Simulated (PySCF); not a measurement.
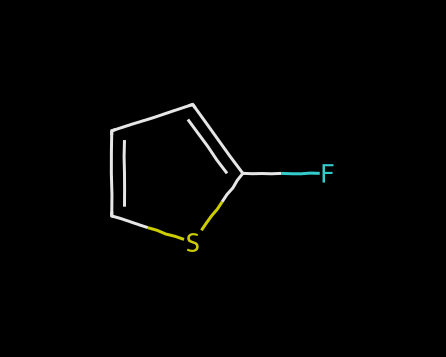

Figure made from data computed with PySCF.

Skeletal drawing of a molecule.

### Give its SMILES.

Fc1cccs1

### What is the molecular formula?

C4H3FS.

### An optimisation with PBE0-D3(BJ)/def2-SVP gave a structure of which point group?

Cs.

Timing: the PBE0-D3(BJ)/def2-SVP geometry optimisation behind this (9 atoms in its input) needed 28 s (wall time) on one thread of Arm Neoverse V1, with a peak memory of 0.42 GiB. The host was shared with other jobs.
